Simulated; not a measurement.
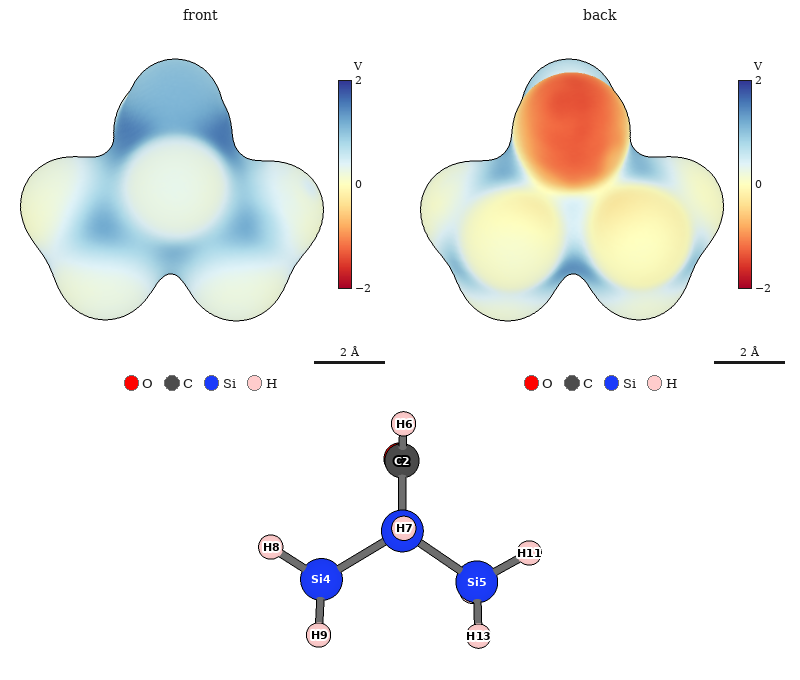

Figure. CH₈OSi₃ (SMILES O=C[SiH]([SiH3])[SiH3]). The electrostatic potential painted on the density surface at 0.002 e/bohr³, seen from the front and from behind; red is negative and blue positive. The bare structure is drawn below in the same view.

Computed with an electronic-structure code, SCF B3LYP, Gaussian basis.

```xyz
13

O    -2.0346    1.3952   -0.3063
C    -1.0029    1.5745   -0.8662
Si    0.3315    0.3914   -0.4831
Si    0.8555    0.4538    1.7659
Si   -0.3167   -1.7355   -0.9724
H    -0.7830    2.3930   -1.5915
H     1.6261    0.7360   -1.2383
H     1.2111    1.8332    2.1812
H     1.9240   -0.4410    2.1337
H    -0.3833    0.0076    2.6015
H    -0.6881   -1.8361   -2.3732
H    -1.4615   -2.1475   -0.1172
H     0.7424   -2.6592   -0.7191
```

Question: Where is the surface potential most negative and most positive?

Answer: The most negative region (about −1.3 V) lies over O1, the most positive (about +1.5 V) over C2 and Si3. O1 is a likely acceptor of a hydrogen bond.

Time and hardware: the run behind this (13 atoms in its input) took 11 s on one thread of Arm Neoverse V1. The host was shared with other jobs. The program was a development build.
